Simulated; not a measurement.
**How Cr2SBr2O (model structure) absorbs and reflects light**

What colour and refractive index does Cr2SBr2O (model structure) have at this level of theory? The cell was made here by substitution or stacking, whether or not such a phase is known. It was built so: 1 of the 2 O atoms of the cell replaced by S in the Pmmn structure of CrBrO.

Program: an electronic-structure code. Level of theory: DFT, PBE, plane-wave PAW, default files, scalar-relativistic, independent-particle optical response without local fields. Results are calculated unless marked as measured.

## 1. The structure

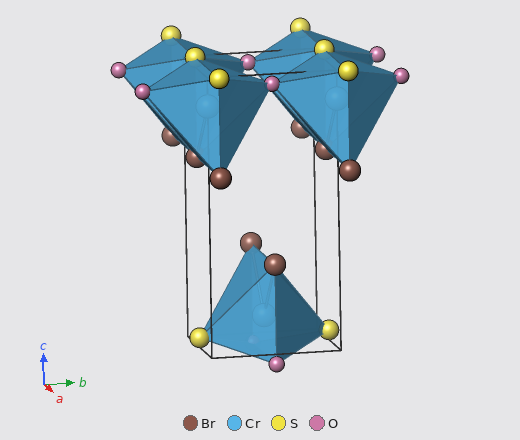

The starting structure, seen slightly off an axis (bromine brown, chromium blue, sulfur yellow, oxygen pink). Some periodic images of atoms are drawn too.

Coordinates:

```cif
data_structure
_symmetry_space_group_name_H-M 'Pmm2'
_symmetry_Int_Tables_number 25
_cell_length_a 3.4065
_cell_length_b 4.0716
_cell_length_c 8.8114
_cell_angle_alpha 90.000
_cell_angle_beta 90.000
_cell_angle_gamma 90.000
_cell_volume 122.21
loop_
_atom_site_label
_atom_site_type_symbol
_atom_site_symmetry_multiplicity
_atom_site_Wyckoff_symbol
_atom_site_fract_x
_atom_site_fract_y
_atom_site_fract_z
_atom_site_occupancy
Br1 Br 1 c 0.50000 0.00000 0.68000 1
Br2 Br 1 b 0.00000 0.50000 0.32000 1
Cr1 Cr 1 a 0.00000 0.00000 0.89800 1
Cr2 Cr 1 d 0.50000 0.50000 0.10200 1
S1 S 1 c 0.50000 0.00000 0.03500 1
O1 O 1 b 0.00000 0.50000 0.96500 1
```

## 2. Relaxation

The structure was built or cut out here, so it is relaxed before any spectrum is computed.

This step: DFT, PBE, plane-wave PAW, default files, scalar-relativistic, relaxation.

The input, input.yaml:

```yaml
crystal:
  lattice:
    - [3.406528, 0.0, 0.0]
    - [0.0, 4.071602, 0.0]
    - [0.0, 0.0, 8.81144]
  atoms:
    - { symbol: Br, position: [0.5, 0.0, 0.68] }
    - { symbol: Br, position: [0.0, 0.5, 0.32] }
    - { symbol: Cr, position: [0.0, 0.0, 0.898], spin: 3.0 }
    - { symbol: Cr, position: [0.5, 0.5, 0.102], spin: 3.0 }
    - { symbol: S, position: [0.5, 0.0, 0.035] }
    - { symbol: O, position: [0.0, 0.5, 0.965] }
magnetization:
  spin_polarized: true
kpoints:
  mp_grid: { grid: [7, 6, 3] }
scf:
  occupations: { method: fermi_dirac, width: 0.05 }
hamiltonian:
  xc: pbe
  pseudopotentials: { kind: paw }
output:
  forces: true
  stress: true
relax:
  f_tol: 0.02
  max_steps: 50
  cell: {}
```

Launch:

```console
> dft run input.yaml --threads 2 --pin off --max-ram 5120MiB --backend cpu --events-out ev --progress --plain --runs-dir out
```

Numbers of over 12 decimals in the logs are rounded to 6 here.

Log:

```text
Engine: dft, aarch64-unknown-linux-gnu
Pseudopotentials: kind: paw
Pseudopotential: Br, paw, valence charge 7, recommended cutoff 420 eV (normal), Br.paw
Pseudopotential: Cr, paw, valence charge 14, recommended cutoff 420 eV (normal), Cr.paw
Pseudopotential: S, paw, valence charge 6, recommended cutoff 420 eV (normal), S.paw
Pseudopotential: O, paw, valence charge 6, recommended cutoff 420 eV (normal), O.paw
Functional definition: PBE
  parameter kappa = 0.804
  parameter beta = 0.066725
  exchange = pbe_x(kappa = kappa, mu = beta*pi^2/3)
  correlation = pbe_c(beta = beta)
Crystal: 6 atoms, lattice volume = 122.215 Å³
Basis set: ecut = 420 eV, 2383 PW (Γ), exchange–correlation on 48×60×120 points (8 copies of the dense FFT grid, shifted against one another)
Bands: 36, of which v1, the nominal top of the filled ones, is band 27 counted from 1 (26 counted from 0)
Symmetry: 4 space group operations
Space group: Pmm2 (ITA 25), of the structure as read, at distance tolerance 5.0e-5 Å
Magnetic group: BNS 25.57 (UNI 155), of the structure as read, at distance tolerance 5.0e-5 Å
k-points: 32 of 126 (time reversal used)
Non-local potential: Br, projectors of the file, l = 0: 2, l = 1: 2, l = 2: 2
Non-local potential: Cr, projectors of the file, l = 0: 3, l = 1: 2, l = 2: 3, l = 3: 1
Non-local potential: S, projectors of the file, l = 0: 2, l = 1: 2, l = 2: 2
Non-local potential: O, projectors of the file, l = 0: 2, l = 1: 2, l = 2: 1
PAW form: soft (Blöchl's): semilocal exchange-correlation on the pseudo side does not see the compensation charge
PAW one-centre angular grid: Br, 110 points (default); XC on 64 Gauss nodes
PAW one-centre angular grid: Cr, 590 points (default); XC on 64 Gauss nodes
PAW one-centre angular grid: S, 110 points (default); XC on 64 Gauss nodes
PAW one-centre angular grid: O, 110 points (default); XC on 64 Gauss nodes
Initial density: superposition of atomic densities (chi_scale 0.1, normalization cell, long waves kept (reshape's long-wave potential 0.86 eV rms))
Starting moments: Σ|m| = 6 μB on 2 of 6 sites
Initial wavefunctions: pseudopotential atomic-orbital guess
Functional: x = pbe(κ = 0.804, μ = 0.219515), c = pbe(β = 0.066725)
SCF iter   1: F=—  HF=-13798.101898 eV  |F-HF|=—  |Δ(HF+E_count)|=         —  Δρ=4.86e-2 (↑4.86e-2 ↓3.91e-2)  dr2=4.73e1  dr2_m=2.38e-1  M=5.219 μB ∫|m|=5.863 μB  β_m=0.30  ethr=3.10e-3  ⟨swp⟩=9.8  Hψ=11787  notcnv=0
Mixer restart at iter 1: flushing history
preconditioner: auto → Kerker (q_TF=auto, 2.381 Å⁻¹)  [metal: Δε(μ)=0.008 eV  Ē_g=8.815 eV  σ=0.050 eV  W_gap=0.04  n_scr=26 (ndim 8)  ℏωp=20.7 eV  f_vac=0.103  D(μ)=3.42/eV (n_scr^D=22)]
spin=Collinear: Kerker preconditioning applied to the charge; magnetization (m = ρ↑ − ρ↓) channel mixes plain (no charge-response kernel on spin).
SCF iter   2: F=—  HF=-13795.845555 eV  |F-HF|=—  |Δ(HF+E_count)|=    2.26e0  Δρ=2.66e-2 (↑2.66e-2 ↓2.40e-2)  dr2=1.81e1  dr2_m=1.38e-1  M=5.543 μB ∫|m|=5.859 μB  β_m=0.45  ethr=3.10e-3  ⟨swp⟩=3.4  Hψ=4720  notcnv=0  defer=64
SCF iter   3: F=—  HF=-13793.864360 eV  |F-HF|=—  |Δ(HF+E_count)|=    1.98e0  Δρ=1.39e-2 (↑1.39e-2 ↓1.02e-2)  dr2=4.19e0  dr2_m=6.64e-2  M=5.848 μB ∫|m|=6.078 μB  β_m=0.50  ethr=3.10e-3  ⟨swp⟩=3.1  Hψ=4489  notcnv=0  defer=70
SCF iter   4: F=—  HF=-13793.378836 eV  |F-HF|=—  |Δ(HF+E_count)|=   4.86e-1  Δρ=6.57e-3 (↑6.48e-3 ↓6.57e-3)  dr2=9.76e-1  dr2_m=1.22e-2  M=5.936 μB ∫|m|=6.156 μB  β_m=0.69  ethr=3.10e-3  ⟨swp⟩=2.6  Hψ=3523  notcnv=0  defer=74
SCF iter   5: F=—  HF=-13793.215981 eV  |F-HF|=—  |Δ(HF+E_count)|=   1.63e-1  Δρ=3.91e-3 (↑3.91e-3 ↓3.22e-3)  dr2=1.92e-1  dr2_m=2.42e-3  M=5.977 μB ∫|m|=6.215 μB  β_m=0.83  ethr=1.81e-3  ⟨swp⟩=2.7  Hψ=3544  notcnv=0  defer=74
SCF iter   6: F=—  HF=-13793.207221 eV  |F-HF|=—  |Δ(HF+E_count)|=         —  Δρ=4.38e-3 (↑4.38e-3 ↓2.28e-3)  dr2=8.61e-2  dr2_m=2.59e-3  M=5.990 μB ∫|m|=6.251 μB  β_m=0.83  ethr=3.55e-4  ⟨swp⟩=2.6  Hψ=4285  notcnv=0  defer=66
Mixer restart at iter 6: flushing history
SCF iter   7: F=—  HF=-13793.215506 eV  |F-HF|=—  |Δ(HF+E_count)|=   8.29e-3  Δρ=4.20e-3 (↑4.20e-3 ↓1.61e-3)  dr2=4.53e-2  dr2_m=3.11e-3  M=5.988 μB ∫|m|=6.241 μB  β_m=0.67  ethr=1.59e-4  ⟨swp⟩=2.1  Hψ=4365  notcnv=0  defer=66
SCF iter   8: F=—  HF=-13793.210398 eV  |F-HF|=—  |Δ(HF+E_count)|=   5.11e-3  Δρ=9.48e-4 (↑9.48e-4 ↓8.05e-4)  dr2=2.34e-2  dr2_m=5.39e-5  M=5.989 μB ∫|m|=6.246 μB  β_m=0.84  ethr=8.38e-5  ⟨swp⟩=2.0  Hψ=4453  notcnv=0  defer=66
SCF iter   9: F=—  HF=-13793.213949 eV  |F-HF|=—  |Δ(HF+E_count)|=   3.55e-3  Δρ=1.11e-3 (↑1.11e-3 ↓4.39e-4)  dr2=7.50e-3  dr2_m=1.95e-4  M=5.991 μB ∫|m|=6.251 μB  β_m=0.73  ethr=4.34e-5  ⟨swp⟩=2.0  Hψ=3640  notcnv=0  defer=66
SCF iter  10: F=—  HF=-13793.213494 eV  |F-HF|=—  |Δ(HF+E_count)|=   4.55e-4  Δρ=3.72e-4 (↑3.72e-4 ↓3.08e-4)  dr2=1.28e-3  dr2_m=6.52e-6  M=5.991 μB ∫|m|=6.248 μB  β_m=0.76  ethr=1.39e-5  ⟨swp⟩=2.2  Hψ=3868  notcnv=0  defer=66
SCF iter  11: F=—  HF=-13793.213263 eV  |F-HF|=—  |Δ(HF+E_count)|=   2.31e-4  Δρ=3.79e-4 (↑3.79e-4 ↓1.58e-4)  dr2=3.27e-4  dr2_m=1.93e-5  M=5.992 μB ∫|m|=6.250 μB  β_m=0.72  ethr=2.37e-6  ⟨swp⟩=2.0  Hψ=3687  notcnv=0  defer=66
SCF iter  12: F=—  HF=-13793.213288 eV  |F-HF|=—  |Δ(HF+E_count)|=   2.52e-5  Δρ=1.34e-4 (↑1.34e-4 ↓8.25e-5)  dr2=8.03e-5  dr2_m=1.31e-6  M=5.992 μB ∫|m|=6.250 μB  β_m=0.78  ethr=6.05e-7  ⟨swp⟩=2.3  Hψ=3375  notcnv=0  defer=66
SCF iter  13: F=—  HF=-13793.213320 eV  |F-HF|=—  |Δ(HF+E_count)|=   3.17e-5  Δρ=3.59e-5 (↑3.21e-5 ↓3.59e-5)  dr2=9.28e-6  dr2_m=1.51e-7  M=5.992 μB ∫|m|=6.249 μB  β_m=0.89  ethr=1.49e-7  ⟨swp⟩=2.1  Hψ=3326  notcnv=0  defer=66
SCF iter  14: F=—  HF=-13799.097660 eV  |F-HF|=—  |Δ(HF+E_count)|=         —  Δρ=1.55e-1 (↑1.55e-1 ↓1.47e-1)  dr2=8.86e-2  dr2_m=2.56e1  M=0.223 μB ∫|m|=5.406 μB  β_m=1.00  ethr=1.72e-8  ⟨swp⟩=2.0  Hψ=3265  notcnv=0  defer=66
Mixer restart at iter 14: flushing history
SCF iter  15: F=—  HF=-13793.256294 eV  |F-HF|=—  |Δ(HF+E_count)|=    5.84e0  Δρ=2.63e-2 (↑7.98e-3 ↓2.63e-2)  dr2=4.04e-1  dr2_m=3.19e-1  M=0.013 μB ∫|m|=5.874 μB  β_m=0.89  ethr=9.26e-5  ⟨swp⟩=4.3  Hψ=6416  notcnv=0  defer=67
SCF iter  16: F=—  HF=-13793.201658 eV  |F-HF|=—  |Δ(HF+E_count)|=   5.46e-2  Δρ=1.24e-2 (↑7.77e-3 ↓1.24e-2)  dr2=3.94e-1  dr2_m=8.28e-3  M=0.027 μB ∫|m|=5.831 μB  β_m=0.74  ethr=9.26e-5  ⟨swp⟩=3.5  Hψ=5797  notcnv=0  defer=120
SCF iter  17: F=—  HF=-13793.140429 eV  |F-HF|=—  |Δ(HF+E_count)|=   6.12e-2  Δρ=4.47e-3 (↑1.93e-3 ↓4.47e-3)  dr2=1.05e-2  dr2_m=1.01e-2  M=0.006 μB ∫|m|=5.907 μB  β_m=0.80  ethr=9.26e-5  ⟨swp⟩=3.8  Hψ=5377  notcnv=0  defer=111
[...]
iter 1 solved again at ethr=1.12e-6 eV; its pass at ethr=3.10e-3 eV (dr2=6.03e-4 eV) is discarded
SCF iter   1: F=—  HF=-13794.364373 eV  |F-HF|=—  |Δ(HF+E_count)|=         —  Δρ=1.51e-4 (↑1.51e-4 ↓9.48e-5)  dr2=4.94e-6  dr2_m=1.69e-6  M=6.000 μB ∫|m|=6.452 μB  β_m=0.65  ethr=1.12e-6  ⟨swp⟩=3.5  Hψ=16669  notcnv=0
preconditioner: auto → Resta (q_TF=auto, 2.333 Å⁻¹)  ε∞=6.2  [insulator: Δε(μ)=0.345 eV  Ē_g=8.550 eV  σ=0.050 eV  W_gap=0.94  n_scr=30 (ndim 8)  ℏωp=19.5 eV  f_vac=0.207  D(μ)=0.07/eV (n_scr^D=0)  ε∞_Penn≈6.2]
spin=Collinear: Resta preconditioning applied to the charge; magnetization (m = ρ↑ − ρ↓) channel mixes plain (no charge-response kernel on spin).
SCF iter   2: F=—  HF=-13794.367410 eV  |F-HF|=—  |Δ(HF+E_count)|=   3.04e-3  Δρ=5.74e-5 (↑5.74e-5 ↓3.82e-5)  dr2=3.29e-6  dr2_m=2.21e-7  M=6.000 μB ∫|m|=6.451 μB  β_m=0.52  ethr=9.16e-9  ⟨swp⟩=3.3  Hψ=5333  notcnv=0
SCF iter   3: F=—  HF=-13801.143142 eV  |F-HF|=—  |Δ(HF+E_count)|=         —  Δρ=1.55e-1 (↑1.55e-1 ↓1.47e-1)  dr2=9.41e-2  dr2_m=2.89e1  M=0.005 μB ∫|m|=5.972 μB  β_m=1.00  ethr=6.09e-9  ⟨swp⟩=2.0  Hψ=3498  notcnv=0
Mixer restart at iter 3: flushing history
SCF iter   4: F=—  HF=-13794.406176 eV  |F-HF|=—  |Δ(HF+E_count)|=         —  Δρ=2.05e-2 (↑6.44e-3 ↓2.05e-2)  dr2=2.49e-1  dr2_m=2.14e-1  M=0.001 μB ∫|m|=6.269 μB  β_m=0.52  ethr=9.26e-5  ⟨swp⟩=4.2  Hψ=6737  notcnv=0  defer=8
SCF iter   5: F=—  HF=-13794.292176 eV  |F-HF|=—  |Δ(HF+E_count)|=   1.14e-1  Δρ=4.46e-3 (↑4.27e-3 ↓4.46e-3)  dr2=2.80e-3  dr2_m=2.30e-2  M=0.001 μB ∫|m|=6.239 μB  β_m=0.57  ethr=9.26e-5  ⟨swp⟩=3.0  Hψ=5390  notcnv=0  defer=127
SCF iter   6: F=—  HF=-13794.294775 eV  |F-HF|=—  |Δ(HF+E_count)|=   2.60e-3  Δρ=2.36e-3 (↑1.64e-3 ↓2.36e-3)  dr2=1.32e-3  dr2_m=4.86e-3  M=0.001 μB ∫|m|=6.257 μB  β_m=0.70  ethr=5.19e-6  ⟨swp⟩=2.7  Hψ=4668  notcnv=0  defer=126
SCF iter   7: F=—  HF=-13794.295000 eV  |F-HF|=—  |Δ(HF+E_count)|=         —  Δρ=2.07e-4 (↑2.07e-4 ↓1.73e-4)  dr2=1.87e-4  dr2_m=1.06e-5  M=0.001 μB ∫|m|=6.266 μB  ethr=2.45e-6  ⟨swp⟩=2.0  Hψ=4224  notcnv=0  defer=127
Mixer restart at iter 7: flushing history
SCF iter   8: F=—  HF=-13794.367795 eV  |F-HF|=—  |Δ(HF+E_count)|=         —  Δρ=3.16e-5 (↑3.16e-5 ↓2.10e-5)  dr2=7.00e-7  dr2_m=6.88e-8  M=6.000 μB ∫|m|=6.451 μB  β_m=0.70  ethr=6.09e-9  ⟨swp⟩=3.9  Hψ=4794  notcnv=0
SCF iter   9: F=—  HF=-13794.367943 eV  |F-HF|=—  |Δ(HF+E_count)|=   1.48e-4  Δρ=1.20e-5 (↑1.20e-5 ↓9.78e-6)  dr2=3.01e-7  dr2_m=6.44e-9  M=6.000 μB ∫|m|=6.451 μB  β_m=0.63  ethr=1.30e-9  ⟨swp⟩=2.0  Hψ=4030  notcnv=0
SCF iter  10: F=—  HF=-13794.367953 eV  |F-HF|=—  |Δ(HF+E_count)|=   9.62e-6  Δρ=5.76e-6 (↑5.76e-6 ↓3.99e-6)  dr2=2.98e-8  dr2_m=2.28e-9  M=6.000 μB ∫|m|=6.451 μB  β_m=0.82  ethr=5.57e-10  ⟨swp⟩=2.0  Hψ=3471  notcnv=0
SCF iter  11: F=—  HF=-13794.367958 eV  |F-HF|=—  |Δ(HF+E_count)|=   5.69e-6  Δρ=7.59e-7 (↑7.53e-7 ↓7.59e-7)  dr2=5.45e-9  dr2_m=9.42e-11  M=6.000 μB ∫|m|=6.451 μB  β_m=0.91  ethr=5.51e-11  ⟨swp⟩=2.2  Hψ=3553  notcnv=0
SCF iter  12: F=—  HF=-13794.368005 eV  |F-HF|=—  |Δ(HF+E_count)|=   4.66e-5  Δρ=8.64e-7 (↑8.64e-7 ↓7.06e-7)  dr2=2.50e-9  dr2_m=3.36e-10  M=6.000 μB ∫|m|=6.451 μB  β_m=0.95  ethr=1.01e-11  ⟨swp⟩=4.1  Hψ=5570  notcnv=0
SCF iter  13: F=—  HF=-13794.368005 eV  |F-HF|=—  |Δ(HF+E_count)|=   3.61e-8  Δρ=3.71e-7 (↑3.71e-7 ↓2.58e-7)  dr2=6.74e-10  dr2_m=4.30e-11  M=6.000 μB ∫|m|=6.451 μB  β_m=0.98  ethr=4.64e-12  ⟨swp⟩=2.2  Hψ=3474  notcnv=0
SCF iter  14: F=—  HF=-13794.368005 eV  |F-HF|=—  |Δ(HF+E_count)|=   3.93e-9  Δρ=2.79e-7 (↑2.79e-7 ↓1.38e-7)  dr2=2.74e-10  dr2_m=1.47e-11  M=6.000 μB ∫|m|=6.451 μB  β_m=0.89  ethr=1.25e-12  ⟨swp⟩=2.0  Hψ=3714  notcnv=0
SCF iter  15: F=—  HF=-13794.368005 eV  |F-HF|=—  |Δ(HF+E_count)|=  4.47e-10  Δρ=9.80e-8 (↑9.80e-8 ↓7.16e-8)  dr2=6.32e-11  dr2_m=2.34e-12  M=6.000 μB ∫|m|=6.451 μB  β_m=0.89  ethr=1.00e-12  ⟨swp⟩=2.3  Hψ=3532  notcnv=0
SCF iter  16: F=-13794.368005 eV  HF=-13794.368005 eV  |F-HF|=0.00e0  |Δ(HF+E_count)|=  1.71e-10  Δρ=7.60e-8 (↑7.60e-8 ↓4.23e-8)  dr2=2.71e-11  dr2_m=5.98e-13  M=6.000 μB ∫|m|=6.451 μB  ethr=1.00e-12  ⟨swp⟩=3.0  Hψ=7936  notcnv=0
SCF 13 converged in 16 iterations: F = -13794.368005 eV  dr2 = 2.71e-11
relax step  13: F+E_penalty+E_count = -13794.36800502 eV  Δ(F+E_penalty+E_count) = -3.467e-3 eV  max|allowed force component| = 1.371e-3 eV/Å  Δτ_max = 0.0000 Å  P = +0.012 GPa  Ω = 138.271 Å³  stress off target by 4.55e-2 GPa  SCF on the basis re-selected at this cell (its energy is not comparable with the rows above)  (16 SCF iters)
basis re-selected at this cell: Δ(F+E_penalty+E_count) = -3.467e-3 eV, ΔP = +0.004 GPa vs the last step (what re-selecting the basis moved, of the pressure what is left beyond the Pulay correction that the steps carried, after the strain that the cell walked since its last selection, with what the two solves' SCF thresholds leave and, on support functions, any second-order correction that the steps lacked; it is no measure of the basis error at this ecutwfc). The dense FFT grid was sized anew with the basis: this SCF ran on 24×30×64 points, the steps before it on 24×30×60, so part of this shift can come from that change (see relax.cell in the input reference). [rest of the remark cut]
SCF converged after 16 iterations
Magnetization: 6.0000 μB (30.0000 up, 24.0000 down)
Absolute magnetization: 6.4491 μB (∫|ρ↑−ρ↓|, with the PAW one-centre terms)
Spin contamination: 0.0958 ħ² per cell (⟨S²⟩ above its minimum at these occupations)
Per-site moments (μB) at R_I (Å): [(0.022000, 1.033270), (-0.010086, 1.035204), (2.721658, 0.948889), (2.437864, 0.869022), (-0.066467, 0.929222), (-0.048751, 0.869022)]
Free energy (F): -13794.368005 eV
Harris-Foulkes:  -13794.368005 eV  (|F-HF|=0.00e0)
Internal energy: -13794.367028 eV  (E = F + TS)
E sigma→0 (E₀):  -13794.367517 eV
Entropy (-TS):   -0.000977 eV (-0.163 meV/atom)
Fermi energy:    4.944772 eV
--- Per-component energies (eV) ---
  E_band       = -743.362843
  E_kinetic    = 1227.442020
  E_local      = -8842.037154  (includes V_loc(G=0)·N_el)
  E_nonlocal   = 380.370533
  E_hartree    = 3888.107045
  E_xc         = -975.619150
  E_vxc        = -740.021696  (∫ρ·V_xc dr)
  E_paw        = -7644.752649  (= ΣΔE_a)
  E_vpaw       = -545.333483  (= ΣTr[D̂ρ^β])
  E_aug_tail   = 0.003066  (compensation charges beyond the density's cutoff)
  E_ewald      = -1827.880737
  E_smearing   = -0.000977  (= −TS)
  E_closure    = -0.000000  (closes the sum)
  Σ components = -13794.368005   (vs F -13794.368005, Δ=0.00e0)
--- Forces (eV/Å), atoms counted from 1 ---
  atom   1  Br    -0.00000000     0.00000000    -0.00096829
  atom   2  Br     0.00000000    -0.00000000     0.00055826
  atom   3  Cr    -0.00000000     0.00000000     0.00032160
  atom   4  Cr     0.00000000    -0.00000000     0.00015170
  atom   5  S      0.00000000    -0.00000000     0.00130643
  atom   6  O      0.00000000     0.00000000    -0.00137177
  max |Σ_I F_I| component: 2.08e-6 eV/Å
--- Stress (GPa, compression-positive) ---
       -0.007357      -0.000000       0.000000
       -0.000000      -0.002735      -0.000000
        0.000000      -0.000000       0.045518
  P = ⅓ Tr σ = 0.0118 GPa (0.118 kbar)
--- Relaxed structure (11 steps of the walk, 11 accepted, 2 SCFs on fresh bases) ---
  F+E_penalty+E_count = -13794.36800502 eV   max|allowed force component| = 1.371e-3 eV/Å   (the final SCF, on the basis selected at the relaxed cell)
  cell:  # Å, volume = 138.2706 Å³
    - [3.401860, -1.8505920464150428e-17, -5.7801073643000384e-18]
    - [-2.2118926594372876e-17, 4.470061, 0]
    - [-1.495102028637015e-17, 0, 9.092847]
  atoms:
    - { symbol: Br, position: [0.500000, 0, 0.691426] }
    - { symbol: Br, position: [3.182289664482819e-18, 0.5, 0.297837] }
    - { symbol: Cr, position: [6.237917709275452e-19, 0, 0.893656] }
    - { symbol: Cr, position: [0.500000, 0.5, 0.094906] }
    - { symbol: S, position: [0.500000, 0, 0.063973] }
    - { symbol: O, position: [9.76083754441753e-19, 0.5, 0.958202] }
```

It took 3.5 min on 2 threads of Arm Neoverse V2, shared host; peak memory 0.63 GiB.

[end of part 1 of 3]

[Logs are printed without paths, hosts, clocks, repeated set-up lines and the standing remarks that a program may print on its own settings, such as how far it seeks lower states.]

[Hosts, paths, dates, database ids (printed as entryN), source tags and the programs' standing remarks are cut or masked in the printed files.]
